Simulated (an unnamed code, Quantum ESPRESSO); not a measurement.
# Lattice dynamics of LiH (Fm-3m) in two programs, part 3 of 4

Aim: the phonon dispersion of LiH (Fm-3m), checked by a second program.

Quantum ESPRESSO 7.5; DFT PBE, scalar-relativistic, plane waves, GBRV ultrasoft pseudopotentials.

So far, mean static dielectric tensor (ions relaxed, fixed cell): step 9 (zone-centre analysis) 15.1. The relaxed cell has a = 4.007 Å (conventional setting).

The database entry behind the starting cell differs from later determinations by our own check (the deuteride, about 0.2 % short), so it need not match the best structure at ambient conditions.

### Step 10. Sum rules set otherwise (asr no)

Without the rule the raw error of the acoustic modes shows.

Contents of dynmat.in:

```
&INPUT
  fildyn = 'x.dyn1'
  asr    = 'no'
  fileig = 'dynmat.eig'
  lperm  = .true.
/
```

On the command line:

```bash
$ dynmat.x -in dynmat.in > dynmat.out
```

Log:

```text
[banner, memory and clock lines left out]
Program DYNMAT v.7.5

     Reading Dynamical Matrix from file x.dyn1
     ...Force constants read
     ...epsilon and Z* read
     A direction for q was not specified:TO-LO splitting will be absent

     Polarizability (A^3 units)
     multiply by 0.464685 for Clausius-Mossotti correction
         4.424161    0.000000    0.000000
         0.000000    4.424161    0.000000
         0.000000    0.000000    4.424161

     IR activities are in (D/A)^2/amu units

# mode   [cm-1]    [THz]      IR
    1      7.45    0.2232    0.0002
    2      7.45    0.2232    0.0002
    3      7.45    0.2232    0.0002
    4    583.96   17.5068   27.6132
    5    583.96   17.5068   27.6132
    6    583.96   17.5068   27.6132

Electronic dielectric permittivity tensor (relative, adimensional)
         4.455987    0.000000    0.000000
         0.000000    4.455987    0.000000
         0.000000    0.000000    4.455987

 ... with zone-center polar mode contributions
        15.191659    0.000000    0.000000
         0.000000   15.191659    0.000000
         0.000000    0.000000   15.191659
```

This step gave:

```
highest optical zone-centre mode (no LO-TO term) : 584.0 cm⁻¹
lowest optical zone-centre mode                  : 584.0 cm⁻¹
mean static dielectric constant                  : 15.19
```

Zone-centre frequencies as printed; negative means imaginary. Modes:

```
mode  frequency (cm⁻¹)
   1              7.45
   2              7.45
   3              7.45
   4               584
   5               584
   6               584
```

Against the first rule no mode moves by more than 7.5 cm⁻¹.

### Step 11. Sum rules set otherwise (asr crystal)

The rule can be imposed in more than one way; the choices should agree where the raw error is small.

Contents of dynmat.in:

```
&INPUT
  fildyn = 'x.dyn1'
  asr    = 'crystal'
  fileig = 'dynmat.eig'
  lperm  = .true.
/
```

On the command line:

```bash
$ dynmat.x -in dynmat.in > dynmat.out
```

Log:

```text
[banner, memory and clock lines left out]
Program DYNMAT v.7.5

     Reading Dynamical Matrix from file x.dyn1
     ...Force constants read
     ...epsilon and Z* read
     Acoustic Sum Rule: || Z*(ASR) - Z*(orig)|| =    9.644176E-03
     Acoustic Sum Rule: ||dyn(ASR) - dyn(orig)||=    3.058639E-05
     A direction for q was not specified:TO-LO splitting will be absent

     Polarizability (A^3 units)
     multiply by 0.464685 for Clausius-Mossotti correction
         4.424161    0.000000    0.000000
         0.000000    4.424161    0.000000
         0.000000    0.000000    4.424161

     IR activities are in (D/A)^2/amu units

# mode   [cm-1]    [THz]      IR
    1     -0.00   -0.0000    0.0000
    2     -0.00   -0.0000    0.0000
    3     -0.00   -0.0000    0.0000
    4    583.94   17.5062   27.4553
    5    583.94   17.5062   27.4553
    6    583.94   17.5062   27.4553

Electronic dielectric permittivity tensor (relative, adimensional)
         4.455987    0.000000    0.000000
         0.000000    4.455987    0.000000
         0.000000    0.000000    4.455987

 ... with zone-center polar mode contributions
        15.131012    0.000000    0.000000
         0.000000   15.131012    0.000000
         0.000000    0.000000   15.131012
```

This step gave:

```yaml
highest_optical_zone_centre_mode_no_lo_to_term: 583.9 cm⁻¹
lowest_optical_zone_centre_mode: 583.9 cm⁻¹
mean_static_dielectric_constant: 15.13
```

Zone-centre frequencies as printed; negative means imaginary. Modes:

```
mode  frequency (cm⁻¹)
   1                 0
   2                 0
   3                 0
   4             583.9
   5             583.9
   6             583.9
```

Against the first rule no mode moves by more than 0.2 cm⁻¹.

### Step 12. The LO-TO splitting (1 0 0)

A longitudinal polar mode sets up a macroscopic field that stiffens it; the term hangs on the direction from which q goes to zero.

Contents of dynmat.in:

```
&INPUT
  fildyn = 'x.dyn1'
  asr    = 'simple'
  fileig = 'dynmat.eig'
  q(1)   = 1.0
  q(2)   = 0.0
  q(3)   = 0.0
/
```

On the command line:

```bash
$ dynmat.x -in dynmat.in > dynmat.out
```

Log:

```text
[banner, memory and clock lines left out]
Program DYNMAT v.7.5

     Reading Dynamical Matrix from file x.dyn1
     ...Force constants read
     ...epsilon and Z* read

     Polarizability (A^3 units)
     multiply by 0.464685 for Clausius-Mossotti correction
         4.424161    0.000000    0.000000
         0.000000    4.424161    0.000000
         0.000000    0.000000    4.424161

     IR activities are in (D/A)^2/amu units

# mode   [cm-1]    [THz]      IR
    1     -0.00   -0.0000    0.0000
    2     -0.00   -0.0000    0.0000
    3      0.00    0.0000    0.0000
    4    583.84   17.5030   27.4553
    5    583.84   17.5030   27.4553
    6   1075.99   32.2574   27.4553
```

This step gave:

```yaml
highest_mode_moved_by_the_lo_to_term: 1076 cm⁻¹
```

Zone-centre frequencies as printed; negative means imaginary. Modes:

```
mode  frequency (cm⁻¹)
   1                 0
   2                 0
   3                 0
   4             583.8
   5             583.8
   6              1076
```

The field moves one mode, from 584 to 1076 cm⁻¹; the others stay.

### Step 13. The dispersion under another sum rule (asr no)

The sum rule corrects the force constants themselves, so it can shift branches at any wavevector, low ones most.

Contents of matdyn.in:

```
&INPUT
  asr              = 'no'
  flfrc            = 'x.fc'
  flfrq            = 'x.freq'
  flvec            = 'x.modes'
  q_in_band_form   = .true.
  q_in_cryst_coord = .true.
/
8
  0.0000000   0.0000000   0.0000000   8  ! GAMMA
  0.0000000   0.5000000   0.5000000   8  ! X
 -0.0000000   0.6250000   0.3750000   1  ! U
 -0.3750000   0.3750000   0.0000000   8  ! K
  0.0000000   0.0000000   0.0000000   8  ! GAMMA
 -0.0000000   0.5000000   0.0000000   8  ! L
 -0.2500000   0.5000000   0.2500000   8  ! W
  0.0000000   0.5000000   0.5000000   1  ! X
```

On the command line:

```bash
$ matdyn.x -in matdyn.in > matdyn.out
```

Log:

```text
[banner, memory and clock lines left out]
Program MATDYN v.7.5

 mass for atomic type   1 not given; uses mass from file x.fc
 mass for atomic type   2 not given; uses mass from file x.fc
```

Read from the output:

- lowest frequency on the path: 7.447 cm⁻¹

Matdyn.x, sum rule no. The phonon branches at the labelled points (cm⁻¹):

```
    point  branch 1  branch 2  branch 3  branch 4  branch 5  branch 6
        Γ         7         7         7       584       584      1076
        X       314       314       414       819       819      1032
        U       306       387       390       810       929       975
jump to K       306       387       390       810       929       975
        Γ         7         7         7       584       584      1076
        L       272       272       521       770       770      1065
        W       348       372       372       870       933       933
        X       314       314       414       819       819      1032
```

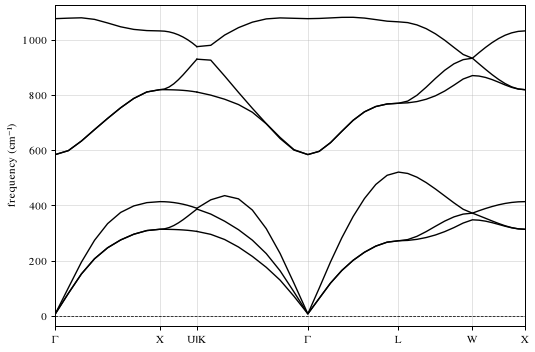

Phonon branches along the path.

At the labelled points the branches move by no more than 7.5 cm⁻¹.

[end of part 3 of 4]

[Host names and launcher messages were left out of these logs when they were recorded.]

[Logs are printed without paths, hosts, clocks, repeated set-up lines and the standing remarks that a program may print on its own settings, such as how far it seeks lower states.]

[Hosts, paths, dates, database ids (printed as entryN), source tags and the programs' standing remarks are cut or masked in the printed files.]
